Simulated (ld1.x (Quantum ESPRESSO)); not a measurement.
# Gallium: generating and testing a PAW potential

Aim: build the potential from the settings below, then test how well it stands in for the atom: other configurations, scattering, ghost states and the plane-wave cutoff that it needs.

The numbers are computed with ld1.x (Quantum ESPRESSO) 7.5 (PBE, scalar-relativistic, spin-unpolarised reference atom).

### 1 Starting point

Typed settings, in words:

```json
{
 "element": "gallium (Ga, Z = 31)",
 "type": "PAW",
 "frozen core": "[Ar]",
 "valence charge": "13",
 "reference configuration": "3d10 4s1.75 4p1.25",
 "partial waves": "4s (bound): rcut 1.45, rcutus 1.80 bohr; 4s channel at -0.2 Ry: rcut 1.45, rcutus 1.80 bohr; 4p (bound): rcut 1.75, rcutus 1.95 bohr; 4p channel at 3.05 Ry: rcut 1.75, rcutus 1.95 bohr; 3d (bound): rcut 0.90, rcutus 1.20 bohr; 3d channel at -0.5 Ry: rcut 0.90, rcutus 1.20 bohr",
 "local potential": "all-electron potential smoothed inside 1.05 bohr (lloc = -1)",
 "core correction": "Bessel-smoothed model core, default radius (core density twice the valence density)",
 "augmentation charge": "BG, radius 0.70 bohr"
}
```

### 2 Generating the potential

The input, Ga.in:

```
 &input
   title='Ga', zed=31., rel=1, dft='PBE', iswitch=3,
   config='[Ar] 3d10 4s1.75 4p1.25',
   nld=3, rlderiv=2.15, eminld=-3.0, emaxld=5.0, deld=0.02
 /
 &inputp
   pseudotype=3, lpaw=.true., tm=.true., lloc=-1, rcloc=1.05,
   nlcc=.true., new_core_ps=.true.,
   which_augfun='BG', rmatch_augfun=0.70,
   file_pseudopw='Ga.UPF', file_wfcaegen='ae.wfc', file_wfcncgen='nc.wfc', file_beta='beta', file_chi='chi', file_wfcusgen='us.wfc'
 /
6
4S  1  0   1.75   0.00  1.45  1.80  0.0
4S  1  0   0.00  -0.20  1.45  1.80  0.0
4P  2  1   1.25   0.00  1.75  1.95  0.0
4P  2  1   0.00   3.05  1.75  1.95  0.0
3D  3  2  10.00   0.00  0.90  1.20  0.0
3D  3  2   0.00  -0.50  0.90  1.20  0.0
 &test
   configts(1)='3d10 4s1.75 4p1.25'
 /
```

On the command line:

```
$ ld1.x < Ga.in > Ga.out
```

The output, Ga.out (without the banner and most projector matrices):

```text
     Program LD1 v.7.5
     --------------------------- All-electron run ----------------------------

     Ga
     scalar relativistic calculation

     atomic number is 31.00
     dft =PBE   lsd =0 sic =0 latt =0  beta=0.20 tr2=1.0E-14
     Exchange-correlation= PBE
                           (   1   4   3   4   0   0   0)
     mesh =1205 r(mesh) = 101.09016 a.u. xmin = -7.00 dx = 0.01250
     1 Ry =  13.60569312 eV, c = 137.03599908

     n l     nl                  e(Ry)          e(Ha)          e(eV)
     1 0     1S 1( 2.00)      -751.9260      -375.9630    -10230.4744
     2 0     2S 1( 2.00)       -92.8149       -46.4075     -1262.8116
     2 1     2P 1( 6.00)       -80.7988       -40.3994     -1099.3241
     3 0     3S 1( 2.00)       -10.9242        -5.4621      -148.6319
     3 1     3P 1( 6.00)        -7.3032        -3.6516       -99.3651
     3 2     3D 1(10.00)        -1.4440        -0.7220       -19.6471
     4 0     4S 1( 1.75)        -0.6792        -0.3396        -9.2412
     4 1     4P 1( 1.25)        -0.2046        -0.1023        -2.7832

     final scf error:  5.2E-15 reached in  28 iterations

     Etot =   -3887.761291 Ry,   -1943.880645 Ha,  -52895.687057 eV

     Ekin =    3953.856252 Ry,    1976.928126 Ha,   53794.954815 eV
     Encl =   -9367.937182 Ry,   -4683.968591 Ha, -127457.278500 eV
     Eh   =    1677.226365 Ry,     838.613183 Ha,   22819.827225 eV
     Exc  =    -150.906725 Ry,     -75.453363 Ha,   -2053.190597 eV

     normalization and overlap integrals

     s(1S/1S) =  1.000000  <r> =   0.0486  <r2> =    0.0032  r(max) =   0.0319
     s(2S/2S) =  1.000000  <r> =   0.2178  <r2> =    0.0560  r(max) =   0.1833
     s(2P/2P) =  1.000000  <r> =   0.1907  <r2> =    0.0446  r(max) =   0.1464
     s(3S/3S) =  1.000000  <r> =   0.6518  <r2> =    0.4906  r(max) =   0.5647
     s(3P/3P) =  1.000000  <r> =   0.6791  <r2> =    0.5441  r(max) =   0.5647
     s(3D/3D) =  1.000000  <r> =   0.8095  <r2> =    0.8597  r(max) =   0.5305
     s(4S/4S) =  1.000000  <r> =   2.3289  <r2> =    6.3107  r(max) =   1.8984
     s(4P/4P) =  1.000000  <r> =   3.3636  <r2> =   13.6697  r(max) =   2.5307

     ------------------------ End of All-electron run ------------------------

     --------------------- Generating PAW atomic setup --------------------

      Generating local potential from pseudized AE potential:
      Matching radius rcloc =   1.0500

      Local pseudo, rcloc= 1.042 Estimated cut-off energy=    22.79 Ry

      Computing core charge for nlcc:

       r > 0.31 : true rho core
      Core charge pseudized with two Bessel functions
      Integrated core pseudo-charge :  14.62
      Wfc-us  4S rcutus= 1.806  Estimated cut-off energy=    13.43 Ry
      Wfc-us  4S rcutus= 1.806  Estimated cut-off energy=    14.12 Ry
      Wfc-us  4P rcutus= 1.946  Estimated cut-off energy=    19.00 Ry
      Wfc-us  4P rcutus= 1.946  Estimated cut-off energy=    25.86 Ry
      Wfc-us  3D rcutus= 1.210  Estimated cut-off energy=    79.82 Ry
      Wfc-us  3D rcutus= 1.210  Estimated cut-off energy=    92.18 Ry

     Required augmentation: BG   radius:    0.700000
     Message from routine us2paw:
     WARNING: using Bloechl style augmentation functions is not a good idea, as analytical overlap are not implemented in pwscf: use BESSEL or GAUSS instead.
     Message from routine us2paw:
     WARNING: using Bloechl style augmentation functions is not a good idea, as analytical overlap are not implemented in pwscf: use BESSEL or GAUSS instead.
     Message from routine us2paw:
     WARNING: using Bloechl style augmentation functions is not a good idea, as analytical overlap are not implemented in pwscf: use BESSEL or GAUSS instead.
     Message from routine us2paw:
     WARNING: using Bloechl style augmentation functions is not a good idea, as analytical overlap are not implemented in pwscf: use BESSEL or GAUSS instead.
     [... 1 repeated line left out ...]
     WARNING: using Bloechl style augmentation functions is not a good idea, as analytical overlap are not implemented in pwscf: use BESSEL or GAUSS instead.
     [... 1 repeated line left out ...]
     WARNING: using Bloechl style augmentation functions is not a good idea, as analytical overlap are not implemented in pwscf: use BESSEL or GAUSS instead.
     [... 1 repeated line left out ...]
     WARNING: using Bloechl style augmentation functions is not a good idea, as analytical overlap are not implemented in pwscf: use BESSEL or GAUSS instead.
     [... 1 repeated line left out ...]
     WARNING: using Bloechl style augmentation functions is not a good idea, as analytical overlap are not implemented in pwscf: use BESSEL or GAUSS instead.
     [... 1 repeated line left out ...]
     WARNING: using Bloechl style augmentation functions is not a good idea, as analytical overlap are not implemented in pwscf: use BESSEL or GAUSS instead.
     [... 1 repeated line left out ...]
     WARNING: using Bloechl style augmentation functions is not a good idea, as analytical overlap are not implemented in pwscf: use BESSEL or GAUSS instead.
     [... 1 repeated line left out ...]
     WARNING: using Bloechl style augmentation functions is not a good idea, as analytical overlap are not implemented in pwscf: use BESSEL or GAUSS instead.
     [... 1 repeated line left out ...]
     WARNING: using Bloechl style augmentation functions is not a good idea, as analytical overlap are not implemented in pwscf: use BESSEL or GAUSS instead.
     [... 1 repeated line left out ...]
     WARNING: using Bloechl style augmentation functions is not a good idea, as analytical overlap are not implemented in pwscf: use BESSEL or GAUSS instead.
     [... 1 repeated line left out ...]
     WARNING: using Bloechl style augmentation functions is not a good idea, as analytical overlap are not implemented in pwscf: use BESSEL or GAUSS instead.
     [... 1 repeated line left out ...]
     WARNING: using Bloechl style augmentation functions is not a good idea, as analytical overlap are not implemented in pwscf: use BESSEL or GAUSS instead.
     [... 1 repeated line left out ...]
     WARNING: using Bloechl style augmentation functions is not a good idea, as analytical overlap are not implemented in pwscf: use BESSEL or GAUSS instead.
     [... 1 repeated line left out ...]
     WARNING: using Bloechl style augmentation functions is not a good idea, as analytical overlap are not implemented in pwscf: use BESSEL or GAUSS instead.
     [... 1 repeated line left out ...]
     WARNING: using Bloechl style augmentation functions is not a good idea, as analytical overlap are not implemented in pwscf: use BESSEL or GAUSS instead.
     [... 1 repeated line left out ...]
     WARNING: using Bloechl style augmentation functions is not a good idea, as analytical overlap are not implemented in pwscf: use BESSEL or GAUSS instead.
     [... 1 repeated line left out ...]
     WARNING: using Bloechl style augmentation functions is not a good idea, as analytical overlap are not implemented in pwscf: use BESSEL or GAUSS instead.
     [... 1 repeated line left out ...]
     WARNING: using Bloechl style augmentation functions is not a good idea, as analytical overlap are not implemented in pwscf: use BESSEL or GAUSS instead.
     [... 1 repeated line left out ...]
     WARNING: using Bloechl style augmentation functions is not a good idea, as analytical overlap are not implemented in pwscf: use BESSEL or GAUSS instead.
     [... 1 repeated line left out ...]
     WARNING: using Bloechl style augmentation functions is not a good idea, as analytical overlap are not implemented in pwscf: use BESSEL or GAUSS instead.
     [... 1 repeated line left out ...]
     WARNING: using Bloechl style augmentation functions is not a good idea, as analytical overlap are not implemented in pwscf: use BESSEL or GAUSS instead.
     [... 1 repeated line left out ...]
     WARNING: using Bloechl style augmentation functions is not a good idea, as analytical overlap are not implemented in pwscf: use BESSEL or GAUSS instead.
     [... 1 repeated line left out ...]
     WARNING: using Bloechl style augmentation functions is not a good idea, as analytical overlap are not implemented in pwscf: use BESSEL or GAUSS instead.
     Gaussians generated with zeta:    63.145727

     Estimated PAW energy = -277.596742 Ryd

     The PAW screened D coefficients
     1.33746     1.26579     0.00000     0.00000     0.00000     0.00000
     1.26579     1.19832     0.00000     0.00000     0.00000     0.00000
     0.00000     0.00000     0.26697     0.51138     0.00000     0.00000
     0.00000     0.00000     0.51138     1.00935     0.00000     0.00000
     0.00000     0.00000     0.00000     0.00000    -2.71634    -1.45328
     0.00000     0.00000     0.00000     0.00000    -1.45328    -0.76890

     The PAW descreened D coefficients (US)
    -3.07025    -2.94043     0.00000     0.00000     0.00000     0.00000
    -2.94043    -2.81426     0.00000     0.00000     0.00000     0.00000
     0.00000     0.00000    -0.63450    -1.51552     0.00000     0.00000
     0.00000     0.00000    -1.51552    -3.33226     0.00000     0.00000
     0.00000     0.00000     0.00000     0.00000    25.66129    15.29415
     0.00000     0.00000     0.00000     0.00000    15.29415     9.12296

     ------------------- End of pseudopotential generation -------------------

     [... the all-electron block is printed once more ...]


     Computing logarithmic derivative in   2.13781
     Computing logarithmic derivative in   2.13781
     Computing the partial wave expansion
     R is outside the sphere for l=    0 j= 0.00
     R is outside the sphere for l=    0 j= 0.00
     R is outside the sphere for l=    1 j= 0.00
     R is outside the sphere for l=    1 j= 0.00
     R is outside the sphere for l=    2 j= 0.00
     R is outside the sphere for l=    2 j= 0.00

     ---------------------- Testing the pseudopotential ----------------------

     Ga
     scalar relativistic calculation

     atomic number is 31.00   valence charge is 13.00
     dft = SLA  PW   PBX  PBC   lsd =0 sic =0 latt =0  beta=0.20 tr2=1.0E-14
     mesh =1205 r(mesh) = 101.09016 xmin = -7.00 dx = 0.01250

     n l     nl             e AE (Ry)        e PS (Ry)    De AE-PS (Ry)
     3 2     3D   1(10.00)       -1.44404       -1.44406        0.00002
     1 0     4S   1( 1.75)       -0.67921       -0.67922        0.00000
     2 1     4P   1( 1.25)       -0.20456       -0.20456        0.00000

     eps = 2.2E-16  iter =  6

     Etot =   -3887.761291 Ry,   -1943.880645 Ha,  -52895.687057 eV
     Etotps =  -277.596807 Ry,    -138.798403 Ha,   -3776.896966 eV

     Ekin =     268.496797 Ry,     134.248399 Ha,    3653.085028 eV
     Encl =    -540.271051 Ry,    -270.135525 Ha,   -7350.762119 eV
     Ehrt =     145.084141 Ry,      72.542070 Ha,    1973.970298 eV
     Ecxc =    -150.906694 Ry,     -75.453347 Ha,   -2053.190173 eV
     (Ecc =     -60.097856 Ry,     -30.048928 Ha,    -817.672990 eV)

     ---------------------- End of pseudopotential test ----------------------
```

Run time: 2.1 s. Hardware: 1 thread of Neoverse-V1, shared host. This counts the later configuration tests of the new file too.

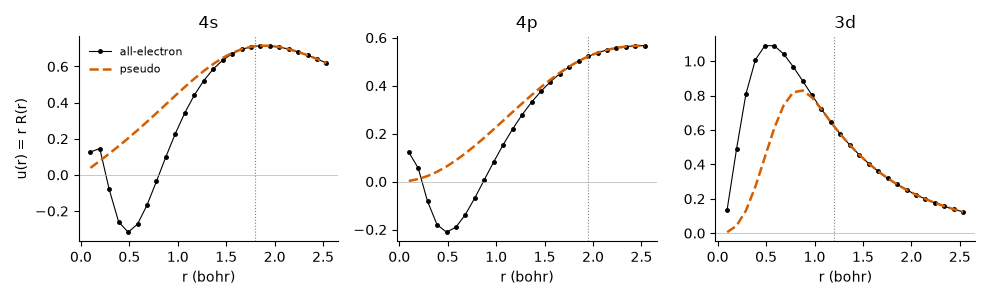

All-electron and pseudo partial waves (4s, 4p, 3d), with the matching radii dotted. The curves join 26 sampled radii, too few to resolve the innermost nodes.

(Part 1 of 2 ends here.)
